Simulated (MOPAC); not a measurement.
## Geometry relaxation, with input and output: Si$_{2}$H$_{2}$F$_{3}$ (charge +1) (part 1 of 2)

Si$_{2}$H$_{2}$F$_{3}$, charge +1, computed with PM7, closed shell, dispersion built in (MOPAC 23.2.5).

The geometry was optimised with PM7.

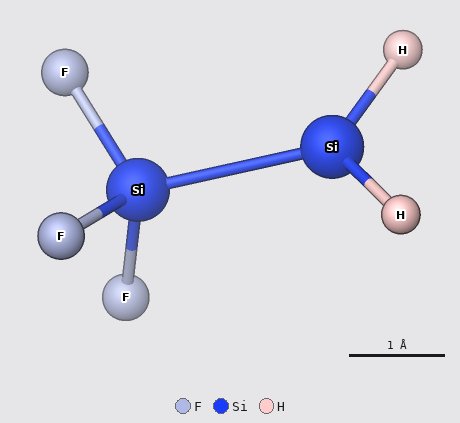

Fig. 1: The input geometry (ball-and-stick view, seen at a tilt). Bond lengths as drawn: F–Si 1.56 Å, H–Si 1.45 Å and Si–Si 2.15 Å.

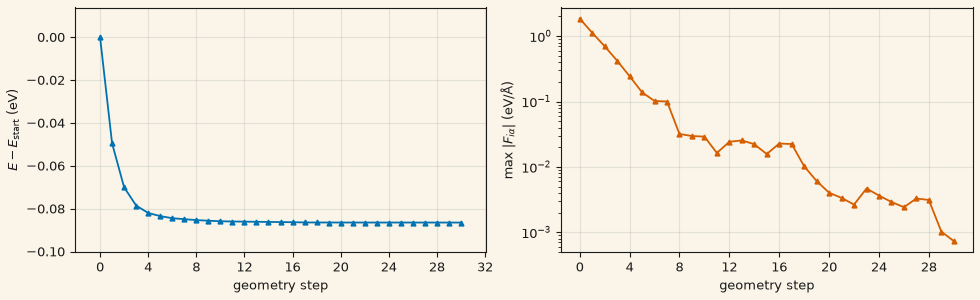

Fig. 2: Progress of the relaxation, step by step (steps are counted from 0).

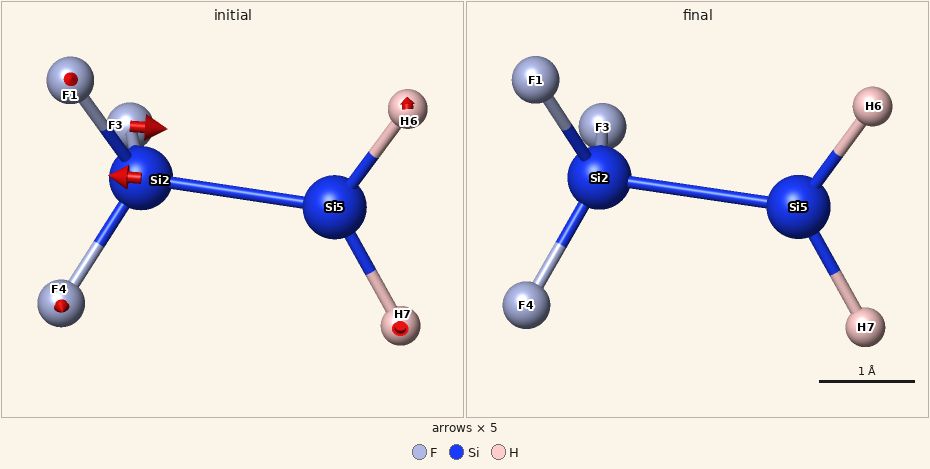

Fig. 3: Before (left) and after (right) the relaxation, at one scale (ball-and-stick view, seen at a tilt). The red arrows give the displacements, magnified 5 times. Over 30 geometry steps the energy falls by 0.086 eV. Largest force component: 1.9 eV/Å at the start, 0.00073 eV/Å at the end. The atom that moves furthest after the best rigid fit is F3 (0.080 Å). By element the largest moves are F 0.080 Å, Si 0.070 Å, H 0.032 Å. Distances before and after: Si2–Si5 2.146 → 2.201 Å, Si5–H6 1.449 → 1.474 Å, F1–Si2 1.564 → 1.548 Å. Among the angles that change: F3–Si2–Si5 112.5° → 106.5°, F3–Si2–F4 106.2° → 110.5°, F1–Si2–F3 106.2° → 110.5°. (Atoms are counted from 1 in the order of the input.)

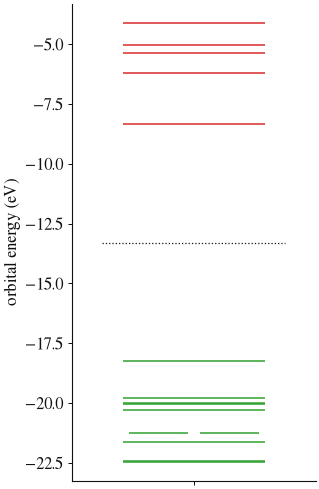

Fig. 4: Orbital energies near the frontier; the dotted line parts filled from empty levels, and levels within 0.02 eV of each other stand side by side. Highest filled −18.25 eV, lowest empty −8.34 eV, 9.91 eV apart.

The input and output of the run follow.

**The input (f3h2si2.mop)**
```
DISP CHARGE=1 CYCLES=300 GNORM=0.05 PM7 AUX(PRECISION=6) T=10M THREADS=1
job F3H2Si2

F      0.540058 +1    -1.080139 +1     1.714548 +1
Si     0.338211 +1    -0.801443 +1     0.188541 +1
F     -0.710155 +1    -1.849673 +1    -0.312451 +1
F      1.689493 +1    -1.166566 +1    -0.509969 +1
Si    -0.269604 +1     1.218859 +1    -0.204479 +1
H     -1.031183 +1     1.992133 +1     0.756029 +1
H      0.041127 +1     1.883255 +1    -1.454551 +1
```

Command:
```bash
mopac f3h2si2.mop
```

**Log**
```
MOPAC v23.2.5
PM7 CALCULATION RESULTS

 *  PM7        - The PM7 Hamiltonian to be used
 *
 *
 *
 *                 CHARGE ON SYSTEM = +1
 *
 *
 *
 *  THREADS=1  - MULTI-THREADING NOT USED
 *  CYCLES=    - DO A MAXIMUM OF 300 STEPS
 *  GNORM      - EXIT WHEN GRADIENT NORM DROPS BELOW 0.050
 *  AUX        - OUTPUT AUXILIARY INFORMATION
 *  DISP       - PRINT DISPERSION AND HYDROGEN BOND ENERGIES
DISP CHARGE=1 CYCLES=300 GNORM=0.05 PM7 AUX(PRECISION=6) T=10M THREADS=1
 job F3H2Si2

   ATOM   CHEMICAL          X               Y               Z
  NUMBER   SYMBOL      (ANGSTROMS)     (ANGSTROMS)     (ANGSTROMS)

     1       F          0.54005800  *  -1.08013900  *   1.71454800  *
     2      Si          0.33821100  *  -0.80144300  *   0.18854100  *
     3       F         -0.71015500  *  -1.84967300  *  -0.31245100  *
     4       F          1.68949300  *  -1.16656600  *  -0.50996900  *
     5      Si         -0.26960400  *   1.21885900  *  -0.20447900  *
     6       H         -1.03118300  *   1.99213300  *   0.75602900  *
     7       H          0.04112700  *   1.88325500  *  -1.45455100  *

          CARTESIAN COORDINATES

    NO.       ATOM           X           Y           Z

     1         F          0.5401     -1.0801      1.7145
     2        Si          0.3382     -0.8014      0.1885
     3         F         -0.7102     -1.8497     -0.3125
     4         F          1.6895     -1.1666     -0.5100
     5        Si         -0.2696      1.2189     -0.2045
     6         H         -1.0312      1.9921      0.7560
     7         H          0.0411      1.8833     -1.4546

           Empirical Formula: H2 F3 Si2  =     7 atoms

      MOLECULAR POINT GROUP   :   Cs

      RHF CALCULATION, NO. OF DOUBLY OCCUPIED LEVELS = 15

          Geometry optimization using EF

          DIAGONAL MATRIX USED AS START HESSIAN

 CYCLE:     1 TIME:   0.008 TIME LEFT: 10.00M  GRAD.:    53.669 HEAT: -53.85033
 CYCLE:     2 TIME:   0.008 TIME LEFT: 10.00M  GRAD.:    37.479 HEAT: -54.99196
 CYCLE:     3 TIME:   0.000 TIME LEFT: 10.00M  GRAD.:    25.634 HEAT: -55.46495
 CYCLE:     4 TIME:   0.008 TIME LEFT: 10.00M  GRAD.:    12.538 HEAT: -55.66117
 CYCLE:     5 TIME:   0.000 TIME LEFT: 10.00M  GRAD.:     8.599 HEAT: -55.74086
 CYCLE:     6 TIME:   0.008 TIME LEFT: 10.00M  GRAD.:     5.451 HEAT: -55.77478
 CYCLE:     7 TIME:   0.000 TIME LEFT: 10.00M  GRAD.:     3.699 HEAT: -55.79737
 CYCLE:     8 TIME:   0.008 TIME LEFT: 10.00M  GRAD.:     3.964 HEAT: -55.80780
 CYCLE:     9 TIME:   0.000 TIME LEFT: 10.00M  GRAD.:     1.622 HEAT: -55.81765
 CYCLE:    10 TIME:   0.000 TIME LEFT: 10.00M  GRAD.:     1.550 HEAT: -55.82448
 CYCLE:    11 TIME:   0.008 TIME LEFT: 10.00M  GRAD.:     1.525 HEAT: -55.83030
 CYCLE:    12 TIME:   0.000 TIME LEFT: 10.00M  GRAD.:     0.952 HEAT: -55.83285
 CYCLE:    13 TIME:   0.000 TIME LEFT: 10.00M  GRAD.:     0.961 HEAT: -55.83440
 CYCLE:    14 TIME:   0.008 TIME LEFT: 10.00M  GRAD.:     1.173 HEAT: -55.83600
 CYCLE:    15 TIME:   0.000 TIME LEFT: 10.00M  GRAD.:     1.137 HEAT: -55.83748
 CYCLE:    16 TIME:   0.000 TIME LEFT: 10.00M  GRAD.:     0.908 HEAT: -55.83896
 CYCLE:    17 TIME:   0.008 TIME LEFT: 10.00M  GRAD.:     0.871 HEAT: -55.84037
 CYCLE:    18 TIME:   0.000 TIME LEFT: 10.00M  GRAD.:     0.878 HEAT: -55.84285
 CYCLE:    19 TIME:   0.000 TIME LEFT: 10.00M  GRAD.:     0.471 HEAT: -55.84343
 CYCLE:    20 TIME:   0.008 TIME LEFT: 10.00M  GRAD.:     0.288 HEAT: -55.84363
 CYCLE:    21 TIME:   0.000 TIME LEFT: 10.00M  GRAD.:     0.202 HEAT: -55.84371
 CYCLE:    22 TIME:   0.008 TIME LEFT: 10.00M  GRAD.:     0.146 HEAT: -55.84386
 CYCLE:    23 TIME:   0.000 TIME LEFT: 10.00M  GRAD.:     0.133 HEAT: -55.84394
 CYCLE:    24 TIME:   0.000 TIME LEFT: 10.00M  GRAD.:     0.183 HEAT: -55.84394
 CYCLE:    25 TIME:   0.008 TIME LEFT: 10.00M  GRAD.:     0.129 HEAT: -55.84403
 CYCLE:    26 TIME:   0.000 TIME LEFT: 10.00M  GRAD.:     0.130 HEAT: -55.84393
 CYCLE:    27 TIME:   0.000 TIME LEFT: 10.00M  GRAD.:     0.098 HEAT: -55.84406
 CYCLE:    28 TIME:   0.008 TIME LEFT: 10.00M  GRAD.:     0.111 HEAT: -55.84408
 CYCLE:    29 TIME:   0.000 TIME LEFT: 10.00M  GRAD.:     0.109 HEAT: -55.84410
 CYCLE:    30 TIME:   0.000 TIME LEFT: 10.00M  GRAD.:     0.055 HEAT: -55.84418
 CYCLE:    31 TIME:   0.008 TIME LEFT: 10.00M  GRAD.:     0.035 HEAT: -55.84421

     GRADIENT =  0.03516 IS LESS THAN CUTOFF =  0.05000

 -------------------------------------------------------------------------------
 DISP CHARGE=1 CYCLES=300 GNORM=0.05 PM7 AUX(PRECISION=6) T=10M THREADS=1
 job F3H2Si2

     GEOMETRY OPTIMISED USING EIGENVECTOR FOLLOWING (EF).
     SCF FIELD WAS ACHIEVED

                              PM7 CALCULATION

          FINAL HEAT OF FORMATION =        -55.84421 KCAL/MOL =    -233.65218 KJ/MOL

          TOTAL ENERGY            =     -37427.13429 KCAL/MOL = ELECTRONIC ENERGY + CORE-CORE REPULSION
          ENERGY OF ATOMS         =      37371.48420 KCAL/MOL
                              SUM =        -55.65009 KCAL/MOL
          DISPERSION ENERGY       =         -0.19412 KCAL/MOL
                              SUM =        -55.84421 KCAL/MOL = FINAL HEAT OF FORMATION

          TOTAL ENERGY            =      -1622.99415 EV
          ELECTRONIC ENERGY       =      -3695.05774 EV
          CORE-CORE REPULSION     =       2072.06359 EV
          COSMO AREA              =        125.05 SQUARE ANGSTROMS
          COSMO VOLUME            =        118.38 CUBIC ANGSTROMS

          GRADIENT NORM           =          0.03516          =       0.01329 PER ATOM
          IONIZATION POTENTIAL    =         18.252366 EV
          HOMO LUMO ENERGIES (EV) =        -18.252 -8.343
          NO. OF FILLED LEVELS    =         15
          MOLECULAR WEIGHT        =        115.1820         POINT GROUP:  Cs

          MOLECULAR DIMENSIONS (Angstroms)

            Atom       Atom       Distance
            H     7    F     1     4.38343
            H     6    F     4     4.11262
            F     3    F     4     2.16307

          SCF CALCULATIONS        =         35

          WALL-CLOCK TIME         =      0.102 SECONDS
          COMPUTATION TIME        =      0.103 SECONDS

   ATOM   CHEMICAL          X               Y               Z
  NUMBER   SYMBOL      (ANGSTROMS)     (ANGSTROMS)     (ANGSTROMS)

     1       F          0.54628455  *  -1.06192941  *   1.73110505  *
     2      Si          0.36742186  *  -0.86053378  *   0.20627831  *
     3       F         -0.74961898  *  -1.78907440  *  -0.33542488  *
     4       F          1.70782101  *  -1.14640936  *  -0.51438080  *
     5      Si         -0.27845690  *   1.20183736  *  -0.20896939  *
     6       H         -1.05864105  *   1.98239581  *   0.76864415  *
     7       H          0.02585089  *   1.86510609  *  -1.49007997  *

                             CARTESIAN COORDINATES

   1    F        0.546284547    -1.061929409     1.731105048
   2   Si        0.367421863    -0.860533785     0.206278315
   3    F       -0.749618980    -1.789074398    -0.335424882
   4    F        1.707821008    -1.146409359    -0.514380799
   5   Si       -0.278456899     1.201837364    -0.208969388
   6    H       -1.058641052     1.982395806     0.768644147
   7    H        0.025850889     1.865106091    -1.490079974

           Empirical Formula: H2 F3 Si2  =     7 atoms

      MOLECULAR POINT GROUP   :   Cs

                  EIGENVALUES
 -46.69338 -46.65127 -46.39434 -26.61291 -22.46892 -22.45624 -22.42786 -21.63844
 -21.26223 -21.25407 -20.30924 -20.04476 -20.00370 -19.78850 -18.25237  -8.34295
  -6.21667  -5.35439  -5.05595  -4.10459  -2.65523  -0.99627  13.09909  13.53239
  13.70686  14.01529  14.28850  16.86357  17.49977  17.63410  18.39110  18.51150

              NET ATOMIC CHARGES AND DIPOLE CONTRIBUTIONS

  ATOM NO.   TYPE          CHARGE      No. of ELECS.   s-Pop       p-Pop       d-Pop
    1          F          -0.196554        7.1966     1.91967     5.27688
    2         Si           0.677961        3.3220     0.75174     2.21079     0.35951
    3          F          -0.202409        7.2024     1.91979     5.28262
    4          F          -0.196795        7.1968     1.91966     5.27713
    5         Si           0.604953        3.3950     1.10427     2.22910     0.06167
    6          H           0.156419        0.8436     0.84358
    7          H           0.156424        0.8436     0.84358
 DIPOLE           X         Y         Z       TOTAL
 POINT-CHG.    -3.043    10.012    -1.964    10.647
 HYBRID         0.443    -1.458     0.284     1.550
 SUM           -2.600     8.554    -1.680     9.097

          ATOMIC ORBITAL ELECTRON POPULATIONS

     Atom    s        px        py        pz      x^2-y^2     xz        z^2       yz        xy
    1  F   1.91967   1.90941   1.90439   1.46308
    2 Si   0.75174   0.69639   0.82546   0.68894   0.07006   0.08442   0.08210   0.06031   0.06262
    3  F   1.91979   1.68525   1.73413   1.86324
    4  F   1.91966   1.56270   1.89495   1.81948
    5 Si   1.10427   0.31945   0.94948   0.96018   0.00825   0.00940   0.01221   0.02050   0.01131
    6  H   0.84358
    7  H   0.84358

 *                    *
 * JOB ENDED NORMALLY *
 *                    *

 TOTAL JOB TIME:             0.10 SECONDS

 == MOPAC DONE ==
```

**Trajectory as extended XYZ (Å, eV, eV/Å), 31 frames, from step=0 to step=30**
```
7
Properties=species:S:1:pos:R:3:forces:R:3 step=0 energy=-2.33517
F     0.5401   -1.0801    1.7145   -0.1036   0.3498  -0.4251
Si    0.3382   -0.8014    0.1885    0.5466  -1.8556   0.3542
F    -0.7102   -1.8497   -0.3125    0.1491   0.6009   0.0556
F     1.6895   -1.1666   -0.5100   -0.3962   0.3757   0.1394
Si   -0.2696    1.2189   -0.2045   -0.0358  -0.0010  -0.0205
H    -1.0312    1.9921    0.7560   -0.2678   0.2842   0.3352
H     0.0411    1.8833   -1.4546    0.1078   0.2460  -0.4388
7
Properties=species:S:1:pos:R:3:forces:R:3 step=1 energy=-2.38468
F     0.5376   -1.0671    1.6954    0.1181  -0.0325   1.1264
Si    0.3468   -0.8476    0.2022    0.2264   0.3088  -0.5802
F    -0.7080   -1.8298   -0.3116   -0.6382  -0.3455  -0.3173
F     1.6822   -1.1522   -0.5051    0.3287   0.0634  -0.2104
Si   -0.2713    1.2232   -0.2062    0.0280  -0.1690  -0.0201
H    -1.0360    2.0006    0.7701   -0.0996   0.1097   0.1300
H     0.0428    1.8909   -1.4732    0.0367   0.0650  -0.1284
7
Properties=species:S:1:pos:R:3:forces:R:3 step=2 energy=-2.40519
F     0.5386   -1.0645    1.7208   -0.0366   0.1293  -0.1847
Si    0.3512   -0.8519    0.1907    0.0075   0.1503   0.7011
F    -0.7158   -1.8310   -0.3181   -0.4620  -0.2298  -0.2257
F     1.6837   -1.1484   -0.5099    0.5129  -0.0175  -0.2867
Si   -0.2712    1.2217   -0.2062   -0.0063  -0.0597  -0.0303
H    -1.0382    2.0047    0.7764   -0.0198   0.0236   0.0312
H     0.0436    1.8937   -1.4800    0.0043   0.0039  -0.0049
7
Properties=species:S:1:pos:R:3:forces:R:3 step=3 energy=-2.41370
F     0.5385   -1.0623    1.7243   -0.0018   0.0760   0.0646
Si    0.3525   -0.8475    0.2032   -0.0328  -0.4213  -0.1249
F    -0.7254   -1.8368   -0.3266    0.0735   0.2654   0.0529
F     1.6915   -1.1483   -0.5186   -0.0066   0.0977   0.0092
Si   -0.2708    1.2198   -0.2076   -0.0443   0.0074   0.0107
H    -1.0390    2.0061    0.7781    0.0129  -0.0119  -0.0216
H     0.0440    1.8944   -1.4814   -0.0008  -0.0134   0.0090
7
Properties=species:S:1:pos:R:3:forces:R:3 step=4 energy=-2.41715
F     0.5379   -1.0572    1.7327   -0.0001   0.0330  -0.0410
Si    0.3527   -0.8615    0.2069    0.2442   0.0360  -0.0704
F    -0.7265   -1.8292   -0.3307   -0.1376  -0.0011  -0.0287
F     1.6941   -1.1440   -0.5256   -0.1198   0.0775   0.1072
Si   -0.2716    1.2198   -0.2088   -0.0073  -0.1173   0.0626
H    -1.0392    2.0064    0.7761    0.0118  -0.0164  -0.0163
H     0.0442    1.8943   -1.4802    0.0088  -0.0117  -0.0134
7
Properties=species:S:1:pos:R:3:forces:R:3 step=5 energy=-2.41862
F     0.5381   -1.0530    1.7309    0.0075   0.0063   0.0061
Si    0.3573   -0.8644    0.2046   -0.0969   0.0791   0.0072
F    -0.7312   -1.8267   -0.3320   -0.0574   0.0434   0.0043
F     1.6926   -1.1411   -0.5225    0.1385  -0.0019  -0.0373
Si   -0.2715    1.2152   -0.2058    0.0185  -0.0560  -0.0543
H    -1.0388    2.0061    0.7732   -0.0018  -0.0129   0.0097
H     0.0444    1.8935   -1.4814   -0.0084  -0.0580   0.0644
7
Properties=species:S:1:pos:R:3:forces:R:3 step=6 energy=-2.41960
F     0.5383   -1.0522    1.7299    0.0083   0.0039   0.0018
Si    0.3573   -0.8634    0.2034   -0.0664   0.0259   0.0163
F    -0.7342   -1.8240   -0.3312   -0.0394   0.0422   0.0014
F     1.6951   -1.1398   -0.5216    0.1020  -0.0028  -0.0269
Si   -0.2712    1.2107   -0.2064   -0.0322  -0.0093   0.0410
H    -1.0387    2.0053    0.7736    0.0172  -0.0409  -0.0146
H     0.0444    1.8910   -1.4750    0.0106  -0.0191  -0.0190
```
